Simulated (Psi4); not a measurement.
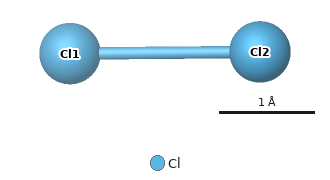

The structure as given in the input (ball-and-stick view, seen at a tilt; atoms are numbered from 1 in the order of the input). Bond lengths as drawn: Cl–Cl 2.02 Å.

**Run report: Cl2, energy and gradient calculation**

System: Cl2, SMILES ClCl.
Method: r2SCAN/def2-TZVP, RKS (Psi4 1.11).

The run did not end well. The geometry comes from this level: GFN2-xTB.

### Input (calc.py)
```python
import psi4

psi4.set_memory('1600 MB')
psi4.set_num_threads(1)
psi4.core.set_output_file('cl2.out', False)

geom = psi4.geometry("""
Cl     0.859850    -0.286310     0.440860
Cl    -0.859850     0.286310    -0.440860
units angstrom
symmetry c1
""")

psi4.set_options({
    'basis': 'def2-TZVP',
    'reference': 'rks',
    'scf_type': 'df',
    'diis': False,
    'scf_initial_accelerator': 'none',
    'maxiter': 80,
})

e, wfn = psi4.gradient("r2scan", return_wfn=True)
print('gradient / Eh bohr^-1')
print(e.np.round(6))
print(f'energy = {wfn.energy():.10f} Eh')
```

Machine: 1 thread of Intel Xeon (Sapphire Rapids), 16 GiB of memory available, shared host.

Command:
```bash
python calc.py
```

### Output
```
gradient() will perform analytic gradient computation.

   => Loading Basis Set <=

    Name: DEF2-TZVP
    Role: ORBITAL
    Keyword: BASIS

         ---------------------------------------------------------
                                   SCF
                              RKS Reference
                        1 Threads,   1525 MiB Core
         ---------------------------------------------------------

  ==> Geometry <==

    Molecular point group: c1
    Full point group: D_inf_h

    Geometry (in Angstrom), charge = 0, multiplicity = 1:

       Center              X                  Y                   Z               Mass
    ------------   -----------------  -----------------  -----------------  -----------------
         CL           1.007806022109     0.000000000000     0.000000000000    34.968852682000
         CL          -1.007806022109    -0.000000000000    -0.000000000000    34.968852682000

  Running in c1 symmetry.

  Rotational constants: A = ************  B =      0.23732  C =      0.23732 [cm^-1]
  Rotational constants: A = ************  B =   7114.62349  C =   7114.62349 [MHz]
  Nuclear repulsion =   75.873834115185900

  Charge       = 0
  Multiplicity = 1
  Electrons    = 34
  Nalpha       = 17
  Nbeta        = 17

  ==> Algorithm <==

  SCF Algorithm Type is DF.
  DIIS disabled.
  MOM disabled.
  Fractional occupation disabled.
  Guess Type is SAD.
  Energy threshold   = 1.00e-08
  Density threshold  = 1.00e-08
  Integral threshold = 1.00e-12

  ==> Primary Basis <==

  Basis Set: DEF2-TZVP
    Blend: DEF2-TZVP
    Number of shells: 26
    Number of basis functions: 74
    Number of Cartesian functions: 84
    Spherical Harmonics?: true
    Max angular momentum: 3

  ==> DFT Potential <==

   => LibXC <=

    Version 7.1.2

   => Composite Functional: R2SCAN <=

    r2SCAN Meta-GGA XC Functional  (0.1021/acs.jpclett.0c02405)

    Deriv               =              1
    GGA                 =           TRUE
    Meta                =           TRUE

    Exchange Hybrid     =          FALSE
    MP2 Hybrid          =          FALSE

   => Exchange Functionals <=

    1.0000   XC_MGGA_X_R2SCAN

   => Correlation Functionals <=

    1.0000   XC_MGGA_C_R2SCAN

   => LibXC Density Thresholds  <==

    XC_MGGA_C_R2SCAN:  1.00E-15
    XC_MGGA_X_R2SCAN:  1.00E-11

   => Molecular Quadrature <=

    Radial Scheme          =       TREUTLER
    Pruning Scheme         =           NONE
    Nuclear Scheme         =       TREUTLER

    Blocking Scheme        =         OCTREE
    BS radius alpha        =              1
    Pruning alpha          =              1
    Radial Points          =             75
    Spherical Points       =            302
    Total Points           =          40682
    Total Blocks           =            382
    Max Points             =            250
    Max Functions          =             73
    Weights Tolerance      =       1.00E-15

   => Loading Basis Set <=

    Name: (DEF2-TZVP AUX)
    Role: JKFIT
    Keyword: DF_BASIS_SCF

  ==> Integral Setup <==

  DFHelper Memory: AOs need 0.012 GiB; user supplied 0.938 GiB.
  SCF_SUBTYPE=INCORE selected. In-core MEM_DF algorithm will be used.
  Using in-core AOs.

  ==> MemDFJK: Density-Fitted J/K Matrices <==

    J tasked:                   Yes
    K tasked:                    No
    wK tasked:                   No
    Memory [MiB]:               960
    Algorithm:                 Core
    Schwarz Cutoff:           1E-12
    Mask sparsity (%):       1.8627
    Fitting Condition:        1E-10

   => Auxiliary Basis Set <=

  Basis Set: (DEF2-TZVP AUX)
    Blend: DEF2-UNIVERSAL-JKFIT
    Number of shells: 76
    Number of basis functions: 256
    Number of Cartesian functions: 310
    Spherical Harmonics?: true
    Max angular momentum: 4

  Cached 100.0% of DFT collocation blocks in 0.179 [GiB].

  Minimum eigenvalue in the overlap matrix is 9.4750730183E-03.
  Reciprocal condition number of the overlap matrix is 2.6556452310E-03.
    Using symmetric orthogonalization.

  ==> Pre-Iterations <==

  SCF Guess: Superposition of Atomic Densities via on-the-fly atomic UHF (no occupation information).

   -------------------------
    Irrep   Nso     Nmo
   -------------------------
     A         74      74
   -------------------------
    Total      74      74
   -------------------------

  ==> Iterations <==

                           Total Energy        Delta E     RMS |[F,P]|

   @DF-RKS iter SAD:  -920.25203472934106   -9.20252e+02   0.00000e+00
   @DF-RKS iter   1:  -920.31094499860762   -5.89103e-02   4.29696e-03
   @DF-RKS iter   2:  -920.32091380946838   -9.96881e-03   2.44706e-03
   @DF-RKS iter   3:  -920.32380043839544   -2.88663e-03   1.67122e-03
   @DF-RKS iter   4:  -920.32412301510635   -3.22577e-04   1.40709e-03
   @DF-RKS iter   5:  -920.32280469439399    1.31832e-03   1.49119e-03
   @DF-RKS iter   6:  -920.31980156321811    3.00313e-03   1.79287e-03
   @DF-RKS iter   7:  -920.31423583317257    5.56573e-03   2.30146e-03
   @DF-RKS iter   8:  -920.30500538621231    9.23045e-03   2.93654e-03
   @DF-RKS iter   9:  -920.28861685771699    1.63885e-02   3.86912e-03
[... 61 lines of further cycles ...]
   @DF-RKS iter  71:  -645.13877278301106    4.13670e-06   2.88367e-01
   @DF-RKS iter  72:  -645.13876899458523    3.78843e-06   2.88367e-01
   @DF-RKS iter  73:  -645.13876553000341    3.46458e-06   2.88367e-01
   @DF-RKS iter  74:  -645.13876236390195    3.16610e-06   2.88367e-01
   @DF-RKS iter  75:  -645.13875947445945    2.88944e-06   2.88367e-01
   @DF-RKS iter  76:  -645.13875683898459    2.63547e-06   2.88367e-01
   @DF-RKS iter  77:  -645.13875443831932    2.40067e-06   2.88367e-01
   @DF-RKS iter  78:  -645.13875225239053    2.18593e-06   2.88367e-01
   @DF-RKS iter  79:  -645.13875026458038    1.98781e-06   2.88367e-01
   @DF-RKS iter  80:  -645.13874845727787    1.80730e-06   2.88367e-01

PsiException: Could not converge SCF iterations in 80 iterations.

  Failed to converge.
```

### Standard output
```
Traceback (most recent call last):
  [frames left out]
psi4.driver.p4util.exceptions.SCFConvergenceError: Could not converge SCF iterations in 80 iterations.
```

### Outcome

| quantity | value |
| --- | --- |
| outcome | not converged |
| wall time | 14 s |
| peak memory | 0.37 GiB |

### Diagnosis

The run did not converge: “psi4.driver.p4util.exceptions.SCFConvergenceError: Could not converge SCF iterations in 80 iterations.” Its last values are not results.
